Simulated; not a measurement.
```sh
dft run in.yaml --threads 2 --pin off --events-out ev --progress --plain --max-ram 4352MiB
```

```yaml
crystal:
  periodic: [false, false, false]
  atoms:
    - {symbol: O, position_ang: [-0.993689, -2.062159, 0.724639]}
    - {symbol: C, position_ang: [-0.719232, -1.270347, -0.150620]}
    - {symbol: Al, position_ang: [0.302772, 0.384443, 0.374320]}
    - {symbol: O, position_ang: [0.654111, 1.461199, -0.884039]}
    - {symbol: H, position_ang: [-1.047465, -1.501660, -1.194594]}
    - {symbol: H, position_ang: [0.735284, 0.635925, 1.872433]}
    - {symbol: H, position_ang: [1.129521, 2.284600, -0.787839]}
basis:
  gaussian: {orbitals: def2-TZVPP}
total_charge: 1
magnetization: {spin_polarized: true, initial_magnetization: 1}
hamiltonian: {xc: pbe0, dispersion: d4}
```

Geometry: the geometry of the neutral molecule.

Describe the molecule in this file.

Formula CH3AlO2(+). It is an open-shell species. All atoms lie on one plane. Coordination: 1 C trigonal planar; 1 Al trigonal planar; 1 O bent.

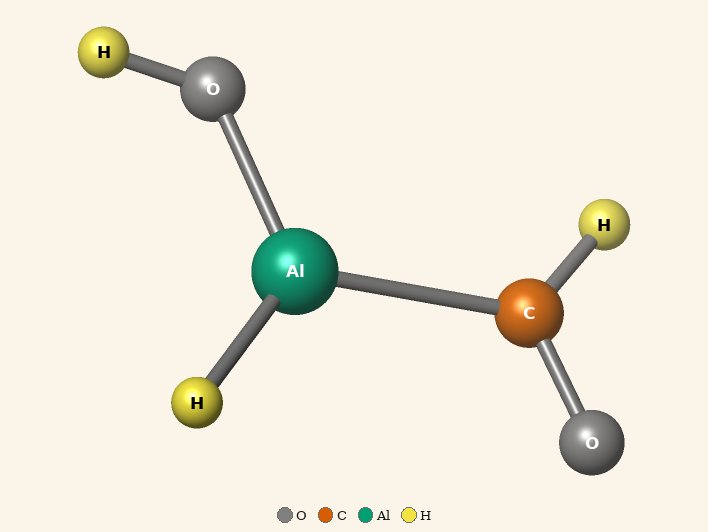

The PBE0-D4/def2-TZVPP run behind this (7 atoms in its input) took 4.4 s of wall time on 2 threads of Arm Neoverse V1. The host was shared, and the program was a development build.
